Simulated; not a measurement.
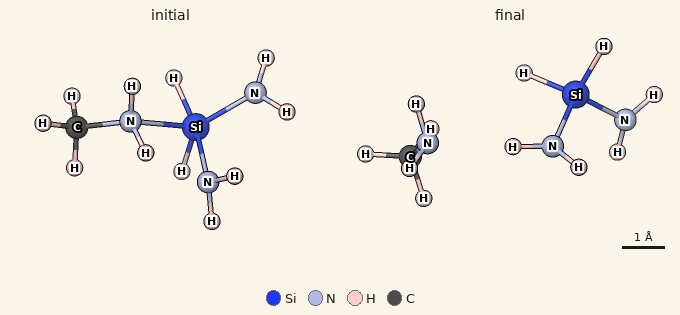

The structure of CH$_{11}$N$_{3}$Si (started from a transition state, displaced along its imaginary mode) before (left) and after (right) a relaxation, at one scale.

A ball-and-stick model, seen at a tilt.

The calculation used an electronic-structure code, RKS PBE0-D4/def2-TZVP. Settings: force threshold 0.005 eV/Å; at most 200 steps.

### Describe what moved and what it gained.

The atom that moves furthest after the best rigid fit is an H atom (2.93 Å). By element the largest moves are H 2.93 Å, N 1.51 Å, Si 1.28 Å, C 0.72 Å. Near-neighbour distances that change, for instance: H–Si 2.096 → 4.929 Å, N–Si 1.949 → 4.074 Å, N–Si 1.922 → 1.701 Å, H–Si 1.564 → 1.495 Å. Bonds break, among them: N–Si (1.95 → 4.07 Å). Bond angles that change, for instance: N–Si–H 165.8° → 117.9°, H–Si–N 133.1° → 116.5°, N–Si–N 93.1° → 109.4°. The energy falls by 25.4 kcal/mol in 71 accepted moves (82 points after the start). The largest force component goes from 3.3 to 0.0019 eV/Å. The line search rejected the trial steps at points 18, 21, 24, 54, 55, 58, 59, 62 and more of the run, counted from 0. The forces were under the threshold at step 67 (counted from 0), but the run went on from there. The run took 2.7 min on 8 threads of Arm Neoverse V2 (shared host).
